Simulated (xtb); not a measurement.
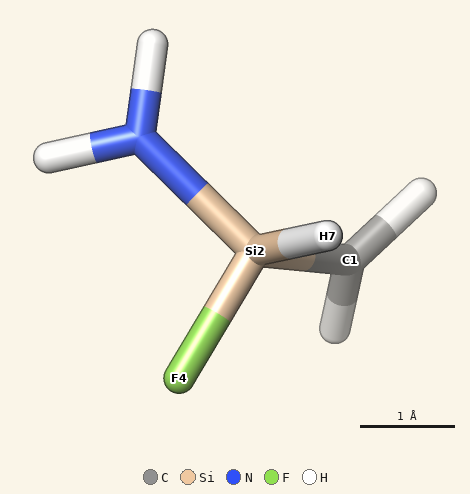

Figure 1. The input geometry (stick view, seen at a tilt; atoms are numbered from 1 in the order of the input). Bond lengths as drawn: C–H 1.09 Å, C–Si 1.84 Å, F–Si 1.59 Å, H–N 1.01 Å, H–Si 1.44 Å and N–Si 1.73 Å.

## Run report: CH₅FNSi, calculation of the molecule and its ions

System: CH₅FNSi, multiplicity 2.
Method: GFN1-xTB (xtb 6.7.1).

The geometry was optimised with GFN1-xTB.

**Input file (mol.xyz)**
```
9

C     -0.67398200     1.25477500    -0.62594800
Si     0.55268800    -0.07802900    -0.29912800
N      0.12681300    -1.06812100     1.05409500
F      0.52444200    -1.08197500    -1.52895900
H     -1.45611400     1.19445300    -1.37667400
H     -0.78098600     2.15954300    -0.03647100
H      1.90941500     0.38870700    -0.16019900
H     -0.26603200    -1.99073800     0.95780600
H      0.06375700    -0.77862600     2.01549800
```

**File detailed.inp**
```
$chrg 0
$spin 1
$end
```

Launch command:
```bash
xtb --vipea --gfn1 --acc 1000 -I detailed.inp -- mol.xyz > xtb.out 2> xtb.err
```

**Output**
```
* xtb version 6.7.1
   ID    Z sym.   atoms
    1    6 C      1
    2   14 Si     2
    3    7 N      3
    4    9 F      4
    5    1 H      5-9

           -------------------------------------------------
          |                Calculation Setup                |
           -------------------------------------------------

          program call               : xtb --vipea --gfn1 --acc 1000 -I detailed.inp -- mol.xyz
          coordinate file            : mol.xyz
          omp threads                :                     1

########################################################################
[WARNING] Please study the warnings concerning your input carefully
-1- prog_main_parseArguments: The use of '--gfn1' is discouraged, please use '--gfn 1' next time
########################################################################

           -------------------------------------------------
          |                 G F N 1 - x T B                 |
           -------------------------------------------------

      * Hamiltonian:
        H0-scaling (s, p, d)           1.850000    2.250000    2.000000
        zeta-weighting                 0.000000
      * Dispersion:
        s8                             2.400000
        a1                             0.630000
        a2                             5.000000
        s9                             0.000000
      * Repulsion:
        kExp                           1.500000
        rExp                           1.000000
      * Coulomb:
        alpha                          2.000000
        third order                    atomic
        anisotropic                    false
      * Halogen bond correction:
        rad-scale                      1.300000
        damping                        0.440000

          ...................................................
          :                      SETUP                      :
          :.................................................:
          :  # basis functions                  32          :
          :  # atomic orbitals                  31          :
          :  # shells                           19          :
          :  # electrons                        25          :
          :  # halogen bonds                     0          :
          :  max. iterations                   250          :
          :  Hamiltonian                  GFN1-xTB          :
          :  restarted?                      false          :
          :  GBSA solvation                  false          :
          :  PC potential                    false          :
          :  electronic temp.          300.0000000     K    :
          :  accuracy                 1000.0000000          :
          :  -> integral cutoff          0.2000000E+02      :
          :  -> integral neglect         0.1000000E-04      :
          :  -> SCF convergence          0.1000000E-02 Eh   :
          :  -> wf. convergence          0.2000000E-01 e    :
          :  Broyden damping             0.4000000          :
          :  net charge                          0          :
          :  unpaired electrons                  1          :
          ...................................................

 iter      E             dE          RMSdq      gap      omega  full diag
   1    -15.1513351 -0.151513E+02  0.756E+00    5.65       0.0  T
   2    -15.1754657 -0.241306E-01  0.446E+00    5.61       1.0  T
   3    -15.1573050  0.181607E-01  0.183E+00    5.84       1.0  T
   4    -15.1817480 -0.244430E-01  0.281E-01    5.80       1.0  T
   5    -15.1823148 -0.566784E-03  0.459E-02    5.85       1.0  T
   6    -15.1823236 -0.879704E-05  0.216E-02    5.84       1.5  T

   *** convergence criteria satisfied after 6 iterations ***

         #    Occupation            Energy/Eh            Energy/eV
      -------------------------------------------------------------
         1        2.0000           -0.8174228             -22.2432
       ...           ...                  ...                  ...
         7        2.0000           -0.5263830             -14.3236
         8        2.0000           -0.5120357             -13.9332
         9        2.0000           -0.5009460             -13.6314
        10        2.0000           -0.4742659             -12.9054
        11        2.0000           -0.4509066             -12.2698
        12        2.0000           -0.4130400             -11.2394
        13        1.0000           -0.3636291              -9.8949 (HOMO)
        14                         -0.1491721              -4.0592 (LUMO)
        15                         -0.1160664              -3.1583
        16                         -0.1067674              -2.9053
        17                         -0.0735363              -2.0010
        18                         -0.0545042              -1.4831
       ...                                ...                  ...
        31                          1.4162839              38.5390
      -------------------------------------------------------------
                  HL-Gap            0.2144570 Eh            5.8357 eV
             Fermi-level           -0.3223676 Eh           -8.7721 eV

 SCC (total)                   0 d,  0 h,  0 min,  0.013 sec
 SCC setup                      ...        0 min,  0.000 sec (  0.991%)
 Dispersion                     ...        0 min,  0.000 sec (  0.368%)
 classical contributions        ...        0 min,  0.000 sec (  0.157%)
 integral evaluation            ...        0 min,  0.003 sec ( 24.223%)
 iterations                     ...        0 min,  0.003 sec ( 23.065%)
 molecular gradient             ...        0 min,  0.006 sec ( 48.455%)
 printout                       ...        0 min,  0.000 sec (  2.548%)

         :::::::::::::::::::::::::::::::::::::::::::::::::::::
         ::                     SUMMARY                     ::
         :::::::::::::::::::::::::::::::::::::::::::::::::::::
         :: total energy             -15.057265412364 Eh    ::
         :: gradient norm              0.000207985870 Eh/a0 ::
         :: HOMO-LUMO gap              5.835671828983 eV    ::
         ::.................................................::
         :: SCC energy               -15.182323569617 Eh    ::
         :: -> electrostatic           0.030278504651 Eh    ::
         :: repulsion energy           0.127459097202 Eh    ::
         :: dispersion energy         -0.002400939949 Eh    ::
         :: halogen bond corr.         0.000000000000 Eh    ::
         :: add. restraining           0.000000000000 Eh    ::
         :: total charge               0.000000000000 e     ::
         :::::::::::::::::::::::::::::::::::::::::::::::::::::

           -------------------------------------------------
          |        vertical delta SCC IP calculation        |
           -------------------------------------------------

 iter      E             dE          RMSdq      gap      omega  full diag
   1    -14.6237077 -0.146237E+02  0.270E+00    1.35       0.0  T
   2    -14.2692949  0.354413E+00  0.576E+00    0.83       1.0  T
   3    -14.6462298 -0.376935E+00  0.199E+00    1.19       1.0  T
   4    -14.6683811 -0.221513E-01  0.133E+00    0.91       1.0  T
   5    -14.6756544 -0.727331E-02  0.819E-01    0.57       1.0  T
   6    -14.6830250 -0.737058E-02  0.409E-01    0.69       1.0  T
   7    -14.6851447 -0.211976E-02  0.530E-02    0.66       1.0  T
   8    -14.6851263  0.184221E-04  0.632E-02    0.66       1.0  T
   9    -14.6851673 -0.409695E-04  0.123E-02    0.65       2.7  T
     SCC iter.                  ...        0 min,  0.003 sec
     gradient                   ...        0 min,  0.006 sec
------------------------------------------------------------------------
empirical IP shift (eV):    4.8455
delta SCC IP (eV):    8.6828
------------------------------------------------------------------------
           -------------------------------------------------
          |        vertical delta SCC EA calculation        |
           -------------------------------------------------

 iter      E             dE          RMSdq      gap      omega  full diag
   1    -15.3329091 -0.153329E+02  0.503E+00    7.11       0.0  T
   2    -15.4040008 -0.710916E-01  0.204E+00    4.79       1.0  T
   3    -15.4102555 -0.625474E-02  0.126E+00    4.47       1.0  T
   4    -15.4103347 -0.791943E-04  0.594E-01    4.20       1.0  T
   5    -15.4114079 -0.107323E-02  0.186E-01    4.27       1.0  T
   6    -15.4114278 -0.198664E-04  0.349E-02    4.31       1.0  T
   7    -15.4114291 -0.130310E-05  0.440E-03    4.32       7.6  T
     SCC iter.                  ...        0 min,  0.002 sec
     gradient                   ...        0 min,  0.007 sec
------------------------------------------------------------------------
empirical EA shift (eV):    4.8455
delta SCC EA (eV):    1.3888
------------------------------------------------------------------------
           -------------------------------------------------
          |                Property Printout                |
           -------------------------------------------------

    * Orbital Energies and Occupations

         #    Occupation            Energy/Eh            Energy/eV
      -------------------------------------------------------------
         1        2.0000           -0.6060950             -16.4927
         2        2.0000           -0.5343409             -14.5402
         3        2.0000           -0.3622116              -9.8563
         4        2.0000           -0.3473773              -9.4526
         5        2.0000           -0.3275481              -8.9130
         6        2.0000           -0.3203264              -8.7165
         7        2.0000           -0.3187942              -8.6748
         8        2.0000           -0.3021755              -8.2226
         9        2.0000           -0.2654941              -7.2245
        10        2.0000           -0.2413201              -6.5667
        11        2.0000           -0.2232664              -6.0754
        12        2.0000           -0.1867007              -5.0804
        13        2.0000           -0.0969184              -2.6373 (HOMO)
        14                          0.0616688               1.6781 (LUMO)
        15                          0.0777552               2.1158
        16                          0.1341260               3.6498
        17                          0.1403880               3.8202
        18                          0.1552284               4.2240
        19                          0.1596250               4.3436
        20                          0.1950808               5.3084
        21                          0.2276626               6.1950
        22                          0.3592561               9.7759
        23                          0.3784573              10.2983
        24                          0.4085433              11.1170
       ...                                ...                  ...
        31                          1.6359399              44.5162
      -------------------------------------------------------------
                  HL-Gap            0.1585872 Eh            4.3154 eV
             Fermi-level           -0.0176248 Eh           -0.4796 eV

  Mulliken/CM5 charges         n(s)   n(p)   n(d)
     1C    -0.54993 -0.60684   0.974  3.576  0.000
     2Si    0.23418  0.09684   1.024  1.762  0.979
     3N    -0.52715 -0.94248   1.416  4.111  0.000
     4F    -0.30199 -0.28014   1.776  5.526  0.000
     5H    -0.01204  0.04177   1.012  0.000  0.000
     6H    -0.02438  0.02922   1.024  0.000  0.000
     7H    -0.12467 -0.03018   1.125  0.000  0.000
     8H     0.15772  0.35094   0.842  0.000  0.000
     9H     0.14826  0.34088   0.852  0.000  0.000

Wiberg/Mayer (AO) data.
largest (>0.10) Wiberg bond orders for each atom

 ---------------------------------------------------------------------------
     #   Z sym  total        # sym  WBO       # sym  WBO       # sym  WBO
 ---------------------------------------------------------------------------
     1   6 C    3.616 --     2 Si   1.604     6 H    0.958     5 H    0.951
     2  14 Si   4.968 --     1 C    1.604     4 F    1.162     3 N    1.131
                             7 H    0.943
     3   7 N    3.093 --     2 Si   1.131     9 H    0.949     8 H    0.944
     4   9 F    1.209 --     2 Si   1.162
     5   1 H    1.005 --     1 C    0.951
     6   1 H    1.005 --     1 C    0.958
     7   1 H    0.990 --     2 Si   0.943
     8   1 H    0.982 --     3 N    0.944
     9   1 H    0.991 --     3 N    0.949
 ---------------------------------------------------------------------------

Topologies differ in total number of bonds
Writing topology from bond orders to xtbtopo.mol

 dipole moment from electron density (au)
     X       Y       Z
   0.1663  -1.3206   1.7083  total (Debye):    5.504

           -------------------------------------------------
          | TOTAL ENERGY              -15.286370940039 Eh   |
          | GRADIENT NORM               0.081289512522 Eh/α |
          | HOMO-LUMO GAP               4.315376870080 eV   |
           -------------------------------------------------

------------------------------------------------------------------------
------------------------------------------------------------------------
 total:
 *  cpu-time:     0 d,  0 h,  0 min,  0.050 sec
 * ratio c/w:     0.999 speedup
 SCF:
 *  cpu-time:     0 d,  0 h,  0 min,  0.039 sec
 * ratio c/w:     1.000 speedup
```

**Summary**

- outcome: converged
- electrons treated: 25
- total energy: −15.057265 hartree
- dispersion energy: −0.002401 hartree
- basis functions: 32
- hardware: 1 thread of Intel Xeon @ 2.50GHz (Skylake/Cascade Lake), 189 GiB of memory available, shared host
- peak memory: 0.073 GiB

**Notes**

Settings chosen away from the usual ones: method = gfn1-xtb; task = vipea; x = {"accuracy": 1000}; geo = {"prev": "A"}. These settings are looser than, or depart from, a standard set-up, so the numbers are not reference values for this system. The record of the run, not the program, notes: no spin polarisation: high-spin states lie too high.
